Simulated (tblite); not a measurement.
Dissociation calculation of C2H6NPSi

- system: C2H6NPSi, SMILES N#CC[SiH2]P
- method: GFN2-xTB, R-SCC (tblite 0.8.0)

The geometry comes from this level: GFN2-xTB.

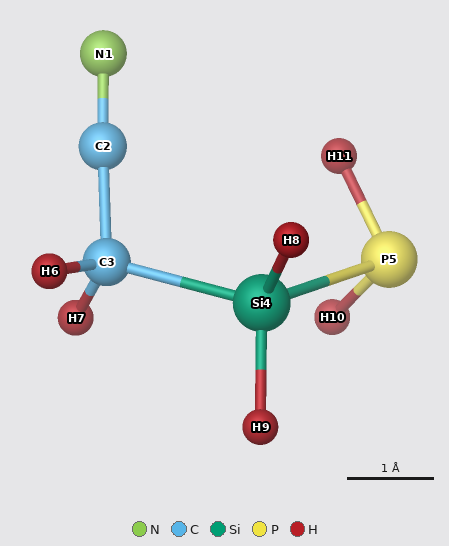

Figure 1. The structure as given in the input (ball-and-stick view, seen at a tilt; atoms are numbered from 1 in the order of the input).

Input file (run.py)
```python
import json
import numpy as np
from tblite.interface import Calculator
from tblite.interface import symbols_to_numbers

symbols = list(map(str, np.loadtxt("molecule.xyz", skiprows=2, usecols=0, dtype=str, ndmin=1)))
numbers = np.array(symbols_to_numbers(symbols))
positions = np.loadtxt("molecule.xyz", skiprows=2, usecols=(1, 2, 3), ndmin=2) / 0.52917721

def run(atoms, charge, uhf):
    xtb = Calculator("GFN2-xTB", numbers[atoms], positions[atoms], charge=charge, uhf=uhf)
    xtb.set("verbosity", 0)
    return xtb.singlepoint()

wfn = run(list(range(len(numbers))), 0, 0)
a, b = [0, 1, 2, 3, 4, 6, 7, 8, 9, 10], [5]  # atoms on either side of the bond
channels = [[0, 1, 0, 1], [1, 0, -1, 0]]  # charge and unpaired electrons of a, then of b
print(f"whole molecule: E = {wfn.get('energy'):.8f} Eh")
print("fragment a:", " ".join(symbols[i] for i in a), "  fragment b:", " ".join(symbols[i] for i in b))
de = []
for qa, na, qb, nb in channels:
    ea, eb = run(a, qa, na).get("energy"), run(b, qb, nb).get("energy")
    de.append(float(ea + eb - wfn.get("energy")))
    print(f"a({qa:+d}, {na}) + b({qb:+d}, {nb}): E(a) = {ea:.6f}, E(b) = {eb:.6f} Eh, snapping energy {de[-1] * 27.211386:.3f} eV")
out = {k: np.asarray(wfn.get(k)).tolist() for k in ("energy", "gradient", "charges", "dipole", "orbital-energies", "orbital-occupations")}
out.update(symbols=symbols, positions=(positions * 0.529177210903).tolist(), snap=de)
json.dump(out, open("results.json", "w"))
```

File molecule.xyz
```
11

N      1.783370    -1.970440    -0.273310
C      1.371100    -1.057940     0.281570
C      0.816300     0.082710     0.935950
Si    -1.024650     0.331280     0.398410
P     -1.286110     0.296950    -1.824290
H      0.883790    -0.060200     2.014790
H      1.412460     0.958210     0.670610
H     -1.813110    -0.755240     0.982110
H     -1.427220     1.634800     0.933550
H     -0.331720     1.269390    -2.080020
H     -0.384200    -0.729530    -2.039370
```

Run as:
```bash
python run.py
```

Output
```
whole molecule: E = -14.46075413 Eh
fragment a: N C C Si P H H H H H   fragment b: H
a(+0, 1) + b(+0, 1): E(a) = -13.873675, E(b) = -0.393483 Eh, snapping energy 5.268 eV
a(+1, 0) + b(-1, 0): E(a) = -13.396309, E(b) = -0.610747 Eh, snapping energy 12.346 eV
```

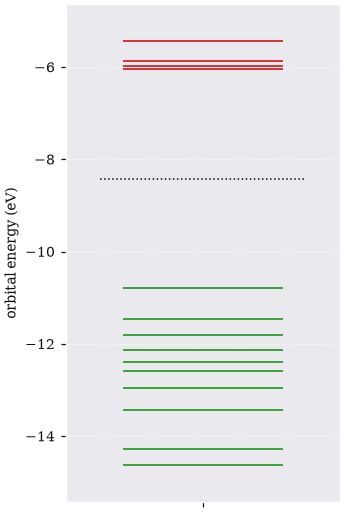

Figure 2. Orbital energies near the frontier; the dotted line parts filled from empty levels, and levels within 0.02 eV of each other stand side by side. Highest filled −10.78 eV, lowest empty −6.05 eV, 4.73 eV apart.

Key numbers

```csv
quantity,value
outcome,converged
total energy,−14.460754 hartree
basis functions,36
largest force,0.023 eV/Å
HOMO,−10.78 eV
LUMO,−6.05 eV
dipole moment,3.93 D
hardware,"1 thread of Intel Xeon @ 2.50GHz (Skylake/Cascade Lake), 189 GiB of memory available, shared host"
peak memory,0.069 GiB
```

The tblite run behind this (11 atoms in its input) took 0.48 s on one thread of Intel Xeon at 2.5 GHz (Skylake/Cascade Lake). The machine was shared, so the time is rough.
